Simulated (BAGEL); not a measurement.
# GeHOF (SMILES [OH][Ge][F]) at HF/aug-cc-pVDZ (density fitting with qzvpp-jkfit)

What is the energy change on altering one bond length of GeHOF at HF/aug-cc-pVDZ (density fitting with qzvpp-jkfit)? 

Program for the calculation: BAGEL 1.2.2.

2 further runs of the same task are left out: 2 set aside as unsound or not needed.

## Step 1: Starting point

GeHOF has 4 atoms, charge 0, and is taken as a singlet. SMILES: `[OH][Ge][F]`. Geometry: relaxed at PBE0-D4/def2-TZVP.

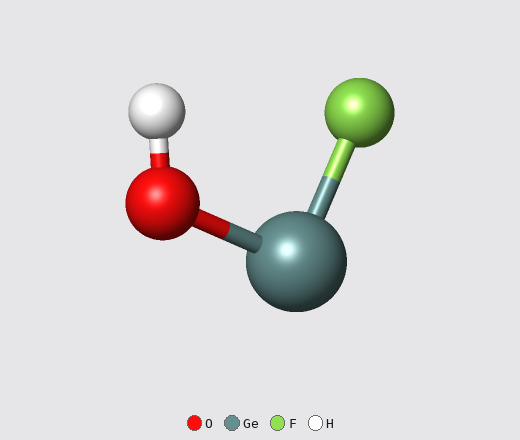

The structure, seen from a chosen angle (oxygen red, germanium teal, fluorine green, hydrogen white).

## Step 2: A single-point energy at HF/aug-cc-pVDZ (density fitting with qzvpp-jkfit)

File calc.json:

```json
{ "bagel": [

{
  "title": "molecule",
  "basis": "aug-cc-pvdz.json",
  "df_basis": "qzvpp-jkfit",
  "angstrom": true,
  "geometry": [
    { "atom": "O", "xyz": [      -0.819700,       0.539200,      -0.381100 ] },
    { "atom": "Ge", "xyz": [      -0.389900,      -0.693000,       0.815800 ] },
    { "atom": "F", "xyz": [       1.336900,      -0.758800,       0.447800 ] },
    { "atom": "H", "xyz": [      -0.071800,       0.852400,      -0.902700 ] }
  ]
},

{
  "title": "hf"
},

{
  "title": "print",
  "file": "orbitals.molden",
  "orbitals": true
}

]}
```

The basis set aug-cc-pVDZ is read from a file made from the Basis Set Exchange's data (not shown).

Run with:

```sh
$ BAGEL_NUM_THREADS=1 BAGEL calc.json > calc.out
```

The log of the run:

```text
* using 1 threads per process

  ===============================================================
  ===============================================================

  *** Geometry ***

  { "atom" : "O", "xyz" : [     -1.549009,      1.018940,     -0.720175 ] },
  { "atom" : "Ge", "xyz" : [     -0.736804,     -1.309580,      1.541639 ] },
  { "atom" : "F", "xyz" : [      2.526375,     -1.433924,      0.846219 ] },
  { "atom" : "H", "xyz" : [     -0.135682,      1.610803,     -1.705856 ] },

  Number of auxiliary basis functions:      438

  Since a DF basis is specified, we compute 2- and 3-index integrals:
    o Being stored without compression. Storage requirement is 0.029 GB

  Number of basis functions:       91
  Number of electrons      :       50

    * METHOD: MOLECULE                             0.22

  *** RHF ***

  === Nuclear Repulsion ===
   190.6711972541

      * DIIS with orbital gradients will be used.

  === RHF iteration (aug-cc-pvdz.json) ===
      0      -2249.92042866          0.02349988           0.08
      1      -2250.07801563          0.02227122           0.08
      2      -2250.31147723          0.00209695           0.08
      3      -2250.31458247          0.00043106           0.08
      4      -2250.31474984          0.00021458           0.08
      5      -2250.31478844          0.00005411           0.08
      6      -2250.31479249          0.00001235           0.08
      7      -2250.31479273          0.00000392           0.08
      8      -2250.31479274          0.00000101           0.08
      9      -2250.31479274          0.00000043           0.08
     10      -2250.31479274          0.00000019           0.08
     11      -2250.31479274          0.00000006           0.08
     12      -2250.31479274          0.00000002           0.08
     13      -2250.31479274          0.00000001           0.08
    * SCF iteration converged.

    * Permanent dipole moment:
           (    0.265813,     0.072565,    -0.144222) a.u.

    * METHOD: HF                                   1.32

    * METHOD: PRINT                                0.02

  ===============================================================
```

Wall time 1.7 s (1 thread of Arm Neoverse V1, shared host); peak memory 0.12 GiB.

## Step 3: The distorted shape

File job.json:

```json
{ "bagel" : [

{
  "title" : "molecule",
  "basis" : "aug-cc-pvdz.json",
  "df_basis" : "qzvpp-jkfit",
  "angstrom" : "true",
  "geometry" : [
    { "atom" : "O", "xyz" : [      -1.717219,       0.163344,       0.244847 ] },
    { "atom" : "Ge", "xyz" : [      -1.287419,      -1.068856,       1.441747 ] },
    { "atom" : "F", "xyz" : [       0.439381,      -1.134656,       1.073747 ] },
    { "atom" : "H", "xyz" : [      -0.071800,       0.852400,      -0.902700 ] }
  ]
},

{ "title" : "hf" },

{ "title" : "print", "file" : "orbitals.molden", "orbitals" : "true" }

]}
```

The basis set aug-cc-pVDZ is read from a file made from the Basis Set Exchange's data (not shown).

Run with:

```sh
$ BAGEL_NUM_THREADS=1 BAGEL job.json > job.out
```

The log of the run:

```text
* using 1 threads per process

  ===============================================================
  ===============================================================

  *** Geometry ***

  { "atom" : "O", "xyz" : [     -3.245074,      0.308675,      0.462694 ] },
  { "atom" : "Ge", "xyz" : [     -2.432869,     -2.019845,      2.724507 ] },
  { "atom" : "F", "xyz" : [      0.830310,     -2.144189,      2.029088 ] },
  { "atom" : "H", "xyz" : [     -0.135682,      1.610803,     -1.705856 ] },

  Number of auxiliary basis functions:      438

  Since a DF basis is specified, we compute 2- and 3-index integrals:
    o Being stored without compression. Storage requirement is 0.029 GB

  Number of basis functions:       91
  Number of electrons      :       50

    * METHOD: MOLECULE                             0.22

  *** RHF ***

  === Nuclear Repulsion ===
   185.9925687549

      * DIIS with orbital gradients will be used.

  === RHF iteration (aug-cc-pvdz.json) ===
      0      -2249.57233477          0.02563272           0.08
      1      -2249.23425363          0.04287955           0.08
      2      -2250.05043715          0.00527875           0.08
      3      -2250.06551079          0.00281515           0.08
      4      -2250.07098261          0.00069723           0.08
      5      -2250.07177701          0.00027071           0.08
      6      -2250.07192742          0.00012253           0.08
      7      -2250.07196209          0.00006016           0.08
      8      -2250.07197004          0.00003422           0.08
      9      -2250.07197241          0.00002374           0.08
     10      -2250.07197480          0.00001117           0.08
     11      -2250.07197532          0.00000526           0.08
     12      -2250.07197536          0.00000258           0.08
     13      -2250.07197537          0.00000071           0.08
     14      -2250.07197537          0.00000036           0.08
     15      -2250.07197537          0.00000017           0.08
     16      -2250.07197537          0.00000010           0.08
     17      -2250.07197537          0.00000006           0.08
     18      -2250.07197537          0.00000004           0.08
     19      -2250.07197537          0.00000002           0.08
     20      -2250.07197537          0.00000001           0.08
    * SCF iteration converged.

    * Permanent dipole moment:
           (   -0.090472,     0.024317,    -0.002732) a.u.

    * METHOD: HF                                   1.86

    * METHOD: PRINT                                0.02

  ===============================================================
```

Wall time 2.2 s (1 thread of Arm Neoverse V1, shared host); peak memory 0.12 GiB.

## Step 4: Outcome

At HF/aug-cc-pVDZ (density fitting with qzvpp-jkfit):

| quantity | value |
| --- | --- |
| first shape: total energy | -2250.31479 Eh |
| first shape: dipole moment | 0.79 D |
| first shape: HOMO energy | -11.15 eV |
| first shape: LUMO energy | 0.48 eV |
| first shape: HOMO–LUMO gap | 11.63 eV |
| distorted shape: total energy | -2250.07198 Eh |
| distorted shape: dipole moment | 0.24 D |
| distorted shape: HOMO energy | -10.37 eV |
| distorted shape: LUMO energy | -1.99 eV |
| distorted shape: HOMO–LUMO gap | 8.38 eV |
| energy change with the O1–H4 bond stretched from 0.964 to 2.121 Å | 6.607 eV |

In words: One bond (distorted shape) is far stretched, which a spin-restricted single reference describes badly; a broken-symmetry solution may lie lower. With the O1–H4 bond stretched from 0.964 to 2.121 Å the energy rises by 6.61 eV (638 kJ/mol). The first shape isn't relaxed at this level, so the change isn't measured from a minimum. A restricted reference can't describe the breaking bond well at this length.
